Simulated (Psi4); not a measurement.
# CH2NP (SMILES NC#P): DLPNO-CCSD(T)/6-31G(d) (density fitting, density fitting for correlation, spherical functions, pno convergence tight, sweep point 3)

What is the energy change on altering one bond length of CH2NP at DLPNO-CCSD(T)/6-31G* (density fitting, density fitting for correlation, spherical functions, pno convergence tight, sweep point 3)? 

The calculation is run with Psi4 1.11.

### Step 1. The molecule

CH2NP: 5 atoms, total charge 0, spin state singlet. SMILES: `NC#P`. The coordinates come from a GFN2-xTB relaxation.

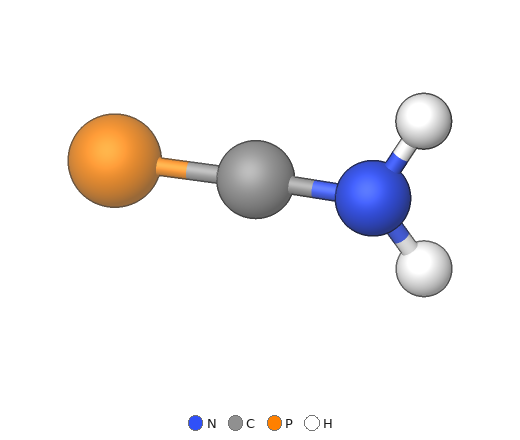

Viewed from a chosen angle; nitrogen blue, carbon grey, phosphorus orange, hydrogen white.

### Step 2. A single-point energy at DLPNO-CCSD(T)/6-31G(d) (density fitting, density fitting for correlation, spherical functions, pno convergence tight, sweep point 3)

File job.dat:

```
memory 1600 mb

molecule {
  0 1
  N     -0.249690     0.478770    -0.377010
  C      0.394120    -0.479830     0.270960
  P      1.223400    -1.594860     0.975620
  H     -1.046290     0.213630    -0.939020
  H     -0.321530     1.382290     0.069440
  symmetry c1
}

set {
  puream true
  scf_type df
  num_frozen_docc 7
  pno_convergence tight
}

energy('dlpno-ccsd(t)/6-31G*')
print_variables()
```

Started as:

```sh
$ psi4 -n 1 job.dat job.out
```

job.out, shortened:

```text
[...]
  Running in c1 symmetry.
[...]
  Nuclear repulsion =   82.017479554530979
[...]
  Multiplicity = 1
[...]
  Nalpha       = 15
  Nbeta        = 15
[...]
    Number of basis functions: 50
[...]
   @DF-RHF iter   1:  -434.09217798908668   -5.99367e-01   5.36435e-03 ADIIS/DIIS
[...]
    Orbital Energies [Eh]
    ---------------------
    Doubly Occupied:
       1A    -79.905644     2A    -15.612083     3A    -11.305190
       4A     -7.462052     5A     -5.355064     6A     -5.354048
       7A     -5.352832     8A     -1.252911     9A     -0.929617
      10A     -0.758238    11A     -0.728011    12A     -0.529042
      13A     -0.475636    14A     -0.361120    15A     -0.309657
[...]
  @DF-RHF Final Energy:  -434.14123725987065
   => Energetics <=
    Nuclear Repulsion Energy =             82.0174795545309792
    One-Electron Energy =                -760.9351456336048614
    Two-Electron Energy =                 244.7764288192032325
    Total Energy =                       -434.1412372598706497
[...]
 Multipole Moments:
 ------------------------------------------------------------------------------------
     Multipole            Electronic (a.u.)      Nuclear  (a.u.)        Total (a.u.)
 ------------------------------------------------------------------------------------
 L = 1.  Multiply by 2.5417464519 to convert [e a0] to [Debye]
 Dipole X            :          2.1065456           -3.0163167           -0.9097712
 Dipole Y            :         -2.8556578            3.7180455            0.8623877
 Dipole Z            :          1.8068529           -2.1525239           -0.3456711
 Magnitude           :                                                    1.3003402
[...]
   * WARNING: This answer will likely vary from one obtained by a energy('dlpno-mp2') call
                due to lack of a semi-canonical MP2 prescreening step in DLPNO-MP2, as well
[...]
  @LCCSD(T) iter   4:  -0.017577715124 -1.598e-07  4.844e-08        2
[...]
  "DLPNO PNO TRUNCATION ERROR"      =>      -0.000000016520
  "DLPNO SC-LMP2 PAIR ENERGY"       =>       0.000000000000
[...]
```

Run time: 19 s. Hardware: 1 thread of Intel Xeon 6975P-C (Granite Rapids), shared host; peak memory 0.35 GiB.

### Step 3. The distorted shape

File input.in:

```
memory 1600 mb

molecule geom {
  0 1
  N     -0.090348     0.531805    -0.264592
  C      0.553462    -0.426795     0.383378
  P      1.382742    -1.541825     1.088038
  H     -1.046290     0.213630    -0.939020
  H     -0.162188     1.435325     0.181858
  units angstrom
  symmetry c1
}

set {
  basis           6-31G*
  puream          true
  scf_type        df
  num_frozen_docc 7
  pno_convergence tight
}

e_tot, wfn = energy("dlpno-ccsd(t)", return_wfn=True)
```

Started as:

```sh
$ psi4 -n 1 input.in input.out
```

input.out, shortened:

```text
[...]
  Running in c1 symmetry.
[...]
  Nuclear repulsion =   81.166569493685458
[...]
  Multiplicity = 1
[...]
  Nalpha       = 15
  Nbeta        = 15
[...]
    Number of basis functions: 50
[...]
   @DF-RHF iter   1:  -434.05965695113161   -7.07767e-01   5.28577e-03 DIIS/ADIIS
[...]
    Orbital Energies [Eh]
    ---------------------
    Doubly Occupied:
       1A    -79.904834     2A    -15.627938     3A    -11.304670
       4A     -7.461316     5A     -5.354346     6A     -5.353311
       7A     -5.352063     8A     -1.233066     9A     -0.922440
      10A     -0.750628    11A     -0.673691    12A     -0.525337
      13A     -0.474787    14A     -0.357863    15A     -0.307882
[...]
  @DF-RHF Final Energy:  -434.11318855794354
   => Energetics <=
    Nuclear Repulsion Energy =             81.1665694936854578
    One-Electron Energy =                -759.3511727854580613
    Two-Electron Energy =                 244.0714147338291014
    Total Energy =                       -434.1131885579435448
[...]
 Multipole Moments:
 ------------------------------------------------------------------------------------
     Multipole            Electronic (a.u.)      Nuclear  (a.u.)        Total (a.u.)
 ------------------------------------------------------------------------------------
 L = 1.  Multiply by 2.5417464519 to convert [e a0] to [Debye]
 Dipole X            :          2.1900719           -3.1631036           -0.9730317
 Dipole Y            :         -2.8281640            3.6691894            0.8410254
 Dipole Z            :          1.8728240           -2.2560841           -0.3832601
 Magnitude           :                                                    1.3420144
[...]
   * WARNING: This answer will likely vary from one obtained by a energy('dlpno-mp2') call
                due to lack of a semi-canonical MP2 prescreening step in DLPNO-MP2, as well
[...]
  @LCCSD(T) iter   4:  -0.018277140613 -1.691e-07  5.518e-08        1
[...]
```

Run time: 17 s. Hardware: 1 thread of Intel Xeon 6975P-C (Granite Rapids), shared host; peak memory 0.35 GiB.

### Step 4. Summary of results

At DLPNO-CCSD(T)/6-31G* (density fitting, density fitting for correlation, spherical functions, pno convergence tight, sweep point 3), 7 core orbitals frozen:

```
                                                         quantity          value
                                        first shape: total energy  -434.57442 Eh
                 first shape: HOMO energy (Hartree–Fock orbitals)       -8.43 eV
                 first shape: LUMO energy (Hartree–Fock orbitals)        2.74 eV
               first shape: HOMO–LUMO gap (Hartree–Fock orbitals)       11.16 eV
         first shape: correlation energy (7 core orbitals frozen)     -433.2 mEh
                                      first shape: (T) correction     -17.59 mEh
                                       first shape: T1 diagnostic          0.019
                                    distorted shape: total energy  -434.55308 Eh
             distorted shape: HOMO energy (Hartree–Fock orbitals)       -8.38 eV
             distorted shape: LUMO energy (Hartree–Fock orbitals)        2.51 eV
           distorted shape: HOMO–LUMO gap (Hartree–Fock orbitals)       10.89 eV
     distorted shape: correlation energy (7 core orbitals frozen)     -439.9 mEh
                                  distorted shape: (T) correction     -18.29 mEh
                                   distorted shape: T1 diagnostic          0.020
energy change with the N1–H4 bond stretched from 1.010 to 1.212 Å       0.581 eV
```

What this shows: With the N1–H4 bond stretched from 1.010 to 1.212 Å the energy rises by 0.58 eV (13.4 kcal/mol). The first shape isn't relaxed at this level, so the change isn't measured from a minimum. The triples (first shape) make up 4.1 % of the correlation energy. The triples (distorted shape) make up 4.2 % of the correlation energy.
